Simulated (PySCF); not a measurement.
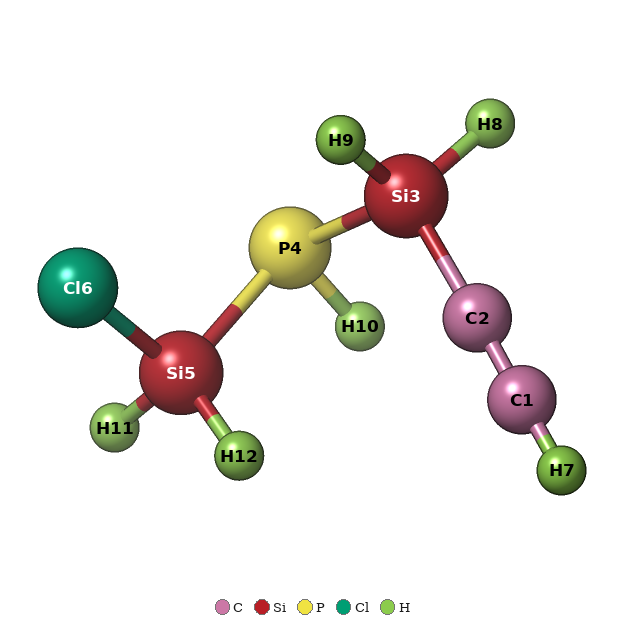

The geometry was computed by an optimisation with GFN2-xTB. No frequency run is at hand to confirm it as a minimum. Properties computed with B3LYP/pcJ-1 indirect spin-spin coupling, non-relativistic, gas phase (PySCF 2.14.0). Isotopes: 13C, 1H, 31P, 29Si.

Give the spin–spin coupling constants of these pairs, with the number of bonds between them: Si3/P4, Si5/H12, C2/P4, Si3/H10, P4/H12, Si3/H7, Si3/H11.

```tsv
pair	bonds apart	J (Hz)
Si3, P4	1	73.8
Si5, H12	1	−253.7
C2, P4	2	−1.4
Si3, H10	2	4.5
P4, H12	2	−2.8
Si3, H7	3	−5.0
Si3, H11	3	−9.4
```

The geometry is semi-empirical. Around P, Si such bond lengths and angles can be off by a tenth of an ångström or more and by several degrees, and values that hang on the shape move with them.

The B3LYP/pcJ-1 indirect spin-spin coupling run behind this (12 atoms in its input) took 1.9 min of wall time on one thread of Arm Neoverse N1, with a peak memory of 0.99 GiB. The host was shared with other jobs.
